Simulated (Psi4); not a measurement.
# AsH$_{3}$: single-point calculation

- system: AsH$_{3}$
- method: MP2/aug-cc-pVDZ-DK, RHF, sfX2C (Psi4 1.11)

A bond length was changed on purpose from its optimised value.

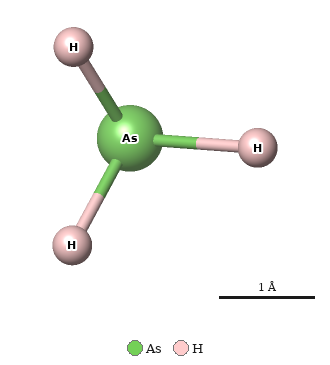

Figure 1. The structure (ball-and-stick view, seen on its broad side).

Key numbers:

- outcome: converged
- total energy: −2260.822375 hartree
- SCF energy: −2260.652350 hartree
- MP2 energy: −2260.822375 hartree
- correlation energy: −0.170025 hartree
- basis functions: 63
- HOMO of the SCF reference: −10.63 eV
- LUMO of the SCF reference: 0.90 eV
- hardware: 1 thread of Intel Xeon @ 2.90GHz (Ice Lake), 16 GiB of memory available, shared host
- wall time: 6.9 s
- peak memory: 0.41 GiB

The input (ash3.json):
```
{
  "schema_name": "qcschema_input",
  "schema_version": 1,
  "molecule": {
    "schema_name": "qcschema_molecule",
    "schema_version": 2,
    "symbols": ["As", "H", "H", "H"],
    "geometry": [-0.23903902, 0.01713037, 1.40290811, 2.29888963, -0.05612487, -0.39296855, -1.3320755, 2.01181188, -0.27575451, -1.42011784, -1.95285243, -0.24427167],
    "molecular_charge": 0,
    "molecular_multiplicity": 1,
    "fix_symmetry": "c1",
    "fix_com": true,
    "fix_orientation": true
  },
  "driver": "energy",
  "model": {
    "method": "mp2",
    "basis": "aug-cc-pVDZ-DK"
  },
  "keywords": {
    "reference": "rhf",
    "scf_type": "pk",
    "mp2_type": "df",
    "relativistic": "x2c"
  }
}
```

Run as:
```bash
psi4 --qcschema ash3.json -n 1 --memory 1600MB
```

Log:
```
Psi4 1.11 release

Relativistic analytic gradients are not implemented yet, re-routing to finite differences.

   => Loading Basis Set <=

    Name: AUG-CC-PVDZ-DK
    Role: ORBITAL
    Keyword: BASIS

         ---------------------------------------------------------
                                   SCF
                              RHF Reference
                        1 Threads,   1525 MiB Core
         ---------------------------------------------------------

  ==> Geometry <==

    Molecular point group: c1
    Full point group: C1

    Geometry (in Bohr), charge = 0, multiplicity = 1:

       Center              X                  Y                   Z               Mass
    ------------   -----------------  -----------------  -----------------  -----------------
         AS          -0.239039020000     0.017130370000     1.402908110000    74.921594570000
         H            2.298889630000    -0.056124870000    -0.392968550000     1.007825032230
         H           -1.332075500000     2.011811880000    -0.275754510000     1.007825032230
         H           -1.420117840000    -1.952852430000    -0.244271670000     1.007825032230

  Running in c1 symmetry.

  Rotational constants: A =      3.59593  B =      0.37552  C =      0.37345 [cm^-1]
  Rotational constants: A = 107803.29626  B =  11257.87143  C =  11195.66203 [MHz]
  Nuclear repulsion =   34.690809811321060

  Charge       = 0
  Multiplicity = 1
  Electrons    = 36
  Nalpha       = 18
  Nbeta        = 18

  ==> Algorithm <==

  SCF Algorithm Type is PK.
  DIIS enabled.
  MOM disabled.
  Fractional occupation disabled.
  Guess Type is SAD.
  Energy threshold   = 1.00e-08
  Density threshold  = 1.00e-08
  Integral threshold = 1.00e-12

  ==> Primary Basis <==

  Basis Set: AUG-CC-PVDZ-DK
    Blend: AUG-CC-PVDZ-DK
    Number of shells: 29
    Number of basis functions: 63
    Number of Cartesian functions: 66
    Spherical Harmonics?: true
    Max angular momentum: 2

   => Loading Basis Set <=

    Name: (AUG-CC-PVDZ-DK AUX)
    Role: DECON
    Keyword: BASIS_RELATIVISTIC

  ==> Integral Setup <==

  Using in-core PK algorithm.
   Calculation information:
      Number of atoms:                   4
      Number of AO shells:              29
      Number of primitives:            114
      Number of atomic orbitals:        66
      Number of basis functions:        63

      Integral cutoff                 1.00e-12
      Number of threads:                 1

  Performing in-core PK
  Using 4066272 doubles for integral storage.
  We computed 94830 shell quartets total.
  Whereas there are 94830 unique shell quartets.

  ==> DiskJK: Disk-Based J/K Matrices <==

    J tasked:                  Yes
    K tasked:                  Yes
    wK tasked:                  No
    Memory [MiB]:             1144
    Schwarz Cutoff:          1E-12

 OEINTS: Using relativistic (X2C) overlap, kinetic, and potential integrals.
         ------------------------------------------------------------
         Spin-Free X2C Integrals at the One-Electron Level (SFX2C-1e)
         ------------------------------------------------------------

  ==> X2C Options <==

    Computational Basis: AUG-CC-PVDZ-DK
    X2C Basis: (AUG-CC-PVDZ-DK AUX)
    The X2C Hamiltonian will be computed in the X2C Basis

    Comparing only 63 out of 119 elements of H_Dirac

    The 1-norm of |H_X2C - H_Dirac| is: 488.669652708147

    WARNING: The X2C and Dirac Hamiltonians have substatially different eigenvalues!
             This is probably caused by the recontraction of the basis set.

  Minimum eigenvalue in the overlap matrix is 3.8624180184E-04.
  Reciprocal condition number of the overlap matrix is 5.6930022218E-05.
    Using symmetric orthogonalization.

  ==> Pre-Iterations <==

  SCF Guess: Superposition of Atomic Densities via on-the-fly atomic UHF (no occupation information).

   -------------------------
    Irrep   Nso     Nmo
   -------------------------
     A         63      63
   -------------------------
    Total      63      63
   -------------------------

  ==> Iterations <==

                        Total Energy        Delta E     RMS |[F,P]|

   @RHF iter SAD: -2256.83304422112997   -2.25683e+03   0.00000e+00
   @RHF iter   1: -2260.06692289783086   -3.23388e+00   1.78145e-02 ADIIS/DIIS
   @RHF iter   2: -2260.56900820600003   -5.02085e-01   7.40834e-03 ADIIS/DIIS
   @RHF iter   3: -2260.65034539562976   -8.13372e-02   5.30031e-04 ADIIS/DIIS
   @RHF iter   4: -2260.65218061895894   -1.83522e-03   1.35649e-04 ADIIS/DIIS
   @RHF iter   5: -2260.65234649507329   -1.65876e-04   2.36556e-05 DIIS
   @RHF iter   6: -2260.65235034854504   -3.85347e-06   3.32528e-06 DIIS
   @RHF iter   7: -2260.65235042325412   -7.47091e-08   6.13278e-07 DIIS
   @RHF iter   8: -2260.65235042568656   -2.43244e-09   1.43969e-07 DIIS
   @RHF iter   9: -2260.65235042589939   -2.12822e-10   4.27652e-08 DIIS
   @RHF iter  10: -2260.65235042592030   -2.09184e-11   7.08222e-09 DIIS
  Energy and wave function converged.

  ==> Post-Iterations <==

    Orbital Energies [Eh]
    ---------------------

    Doubly Occupied:

       1A   -438.927025     2A    -57.776710     3A    -50.491427
       4A    -50.491237     5A    -50.490731     6A     -8.275174
       7A     -5.937919     8A     -5.937854     9A     -5.934402
      10A     -2.069056    11A     -2.069030    12A     -2.064967
      13A     -2.064668    14A     -2.061837    15A     -0.840903
      16A     -0.492689    17A     -0.472006    18A     -0.390727

    Virtual:

      19A      0.033104    20A      0.075158    21A      0.075515
      22A      0.082753    23A      0.085311    24A      0.092731
      25A      0.156917    26A      0.182366    27A      0.194240
      28A      0.255327    29A      0.255977    30A      0.257721
      31A      0.330649    32A      0.400339    33A      0.403937
      34A      0.443419    35A      0.453203    36A      0.457217
      37A      0.462792    38A      0.465771    39A      0.483176
      40A      0.522387    41A      0.583910    42A      0.593976
      43A      0.811343    44A      0.824236    45A      0.841216
      46A      0.889470    47A      0.899041    48A      0.899976
      49A      0.939034    50A      1.048018    51A      1.049733
      52A      1.233686    53A      1.262145    54A      1.296171
      55A      1.783701    56A      1.788889    57A      1.793584
      58A      1.959789    59A      1.961689    60A      1.985199
      61A      2.218846    62A      2.265876    63A      2.295685

    Final Occupation by Irrep:
              A
    DOCC [    18 ]
    NA   [    18 ]
    NB   [    18 ]

  @RHF Final Energy: -2260.65235042592030

   => Energetics <=

    Nuclear Repulsion Energy =             34.6908098113210599
    One-Electron Energy =               -3217.1095932552016166
    Two-Electron Energy =                 921.7664330179604804
    Total Energy =                      -2260.6523504259203037

Computation Completed

Properties will be evaluated at   0.000000,   0.000000,   0.000000 [a0]

Properties computed using the SCF density matrix

 Multipole Moments:

 ------------------------------------------------------------------------------------
     Multipole            Electronic (a.u.)      Nuclear  (a.u.)        Total (a.u.)
 ------------------------------------------------------------------------------------

 L = 1.  Multiply by 2.5417464519 to convert [e a0] to [Debye]
 Dipole X            :          8.2445553           -8.3415914           -0.0970361
 Dipole Y            :         -0.5663114            0.5681368            0.0018253
 Dipole Z            :        -45.4369586           45.3829729           -0.0539857
 Magnitude           :                                                    0.1110576

 ------------------------------------------------------------------------------------

	total time  =          4 seconds =       0.07 minutes

  //>>>>>>>>>>>>>>>>>>>>>>>>>>>>>>>>>>>//
  //               DFMP2               //
  //<<<<<<<<<<<<<<<<<<<<<<<<<<<<<<<<<<<//

   => Loading Basis Set <=

    Name: (AUG-CC-PVDZ-DK AUX)
    Role: RIFIT
    Keyword: DF_BASIS_MP2

	 --------------------------------------------------------
	                          DF-MP2
	      2nd-Order Density-Fitted Moller-Plesset Theory
	              RMP2 Wavefunction,   1 Threads

	 --------------------------------------------------------

   => Auxiliary Basis Set <=

  Basis Set: (AUG-CC-PVDZ-DK AUX)
    Blend: DEF2-QZVPP-RI
    Number of shells: 106
    Number of basis functions: 466
    Number of Cartesian functions: 656
    Spherical Harmonics?: true
    Max angular momentum: 6

	 --------------------------------------------------------
	                 NBF =    63, NAUX =   466
	 --------------------------------------------------------
	   CLASS    FOCC     OCC    AOCC    AVIR     VIR    FVIR
	   PAIRS       0      18      18      45      45       0
	 --------------------------------------------------------

	-----------------------------------------------------------
	 ==================> DF-MP2 Energies <====================
	-----------------------------------------------------------
	 Reference Energy          =   -2260.6523504259203037 [Eh]
	 Singles Energy            =      -0.0000000000000000 [Eh]
	 Same-Spin Energy          =      -0.0367274100635043 [Eh]
	 Opposite-Spin Energy      =      -0.1332972582866557 [Eh]
	 Correlation Energy        =      -0.1700246683501600 [Eh]
	 Total Energy              =   -2260.8223750942706829 [Eh]
	-----------------------------------------------------------
	 ================> DF-SCS-MP2 Energies <==================
	-----------------------------------------------------------
	 SCS Same-Spin Scale       =       0.3333333333333333 [-]
	 SCS Opposite-Spin Scale   =       1.2000000000000000 [-]
	 SCS Same-Spin Energy      =      -0.0122424700211681 [Eh]
	 SCS Opposite-Spin Energy  =      -0.1599567099439869 [Eh]
	 SCS Correlation Energy    =      -0.1721991799651550 [Eh]
	 SCS Total Energy          =   -2260.8245496058852950 [Eh]
	-----------------------------------------------------------

	total time  =          1 seconds =       0.02 minutes

    Psi4 run time: 0:00:05.31
```

File result.json:
```
{
 "driver": "energy",
 "model": {
  "method": "mp2",
  "basis": "aug-cc-pVDZ-DK"
 },
 "success": true,
 "return_result": -2260.8223750942707,
 "properties": {
  "calcinfo_nbasis": 63,
  "calcinfo_nmo": 63,
  "calcinfo_nalpha": 18,
  "calcinfo_nbeta": 18,
  "calcinfo_natom": 4,
  "nuclear_repulsion_energy": 34.69080981132106,
  "return_energy": -2260.8223750942707,
  "scf_one_electron_energy": -3217.1095932552016,
  "scf_two_electron_energy": 921.7664330179605,
  "scf_dipole_moment": [-0.0970360796057701, 0.0018253401390344592, -0.05398570364580024],
  "scf_total_energy": -2260.6523504259203,
  "scf_iterations": 10,
  "mp2_same_spin_correlation_energy": -0.03672741006350427,
  "mp2_opposite_spin_correlation_energy": -0.13329725828665573,
  "mp2_singles_energy": -1.7632864970061656e-23,
  "mp2_doubles_energy": -0.17002466835016,
  "mp2_correlation_energy": -0.17002466835016,
  "mp2_total_energy": -2260.8223750942707
 }
}
```

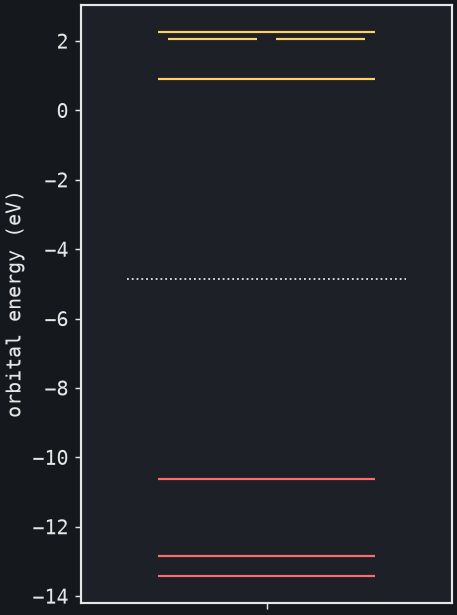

Figure 2. Orbital energies near the frontier (SCF reference); the dotted line parts filled from empty levels, and levels within 0.02 eV of each other stand side by side. Highest filled −10.63 eV, lowest empty 0.90 eV, 11.53 eV apart.
